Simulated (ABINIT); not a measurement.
# Infrared spectrum of CsH from first principles

CsH (space group F4̄3m, No. 216), a = 6.703 Å. The modes were computed with LDA in ABINIT (a plane-wave cutoff of 490 eV and 6 × 6 × 6 k-points), at the computed lattice constants. Each line is drawn with a width of 8 cm⁻¹, chosen for the plot; the lines are those of transverse modes, and the longitudinal ones of polar modes lie higher.

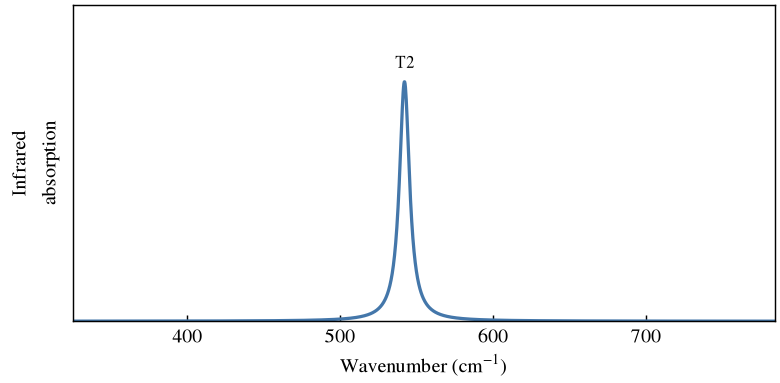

With two atoms in the primitive cell there are 3 optical modes. The two transverse ones lie at 542.4 cm⁻¹; the longitudinal one is lifted by its electric field. The vibrations raise the dielectric constant from 2.86 (electrons alone) to 5.02. By the Lyddane–Sachs–Teller relation the longitudinal partner of the single infrared mode then lies at 719 cm⁻¹.

This is a hypothetical crystal: its structure was drawn up for calculations, not measured.

Wall times in the study that this comes from, which may hold more runs than are used here (ABINIT, LDA, CsH, 2 atoms, k-mesh 6×6×6, cutoff 18 Ha), on shared hosts:

| run | hardware | wall time |
| --- | --- | --- |
| single point | 4 MPI ranks of Arm Neoverse N1 | 6.3 s |
| zone-centre linear response | 4 MPI ranks of Arm Neoverse N1 | 95 s |
| zone-centre analysis | 1 thread of Arm Neoverse N1 | 0.53 s |

Each time is that of one step. Some steps read the files of earlier runs, which need not all be listed here.
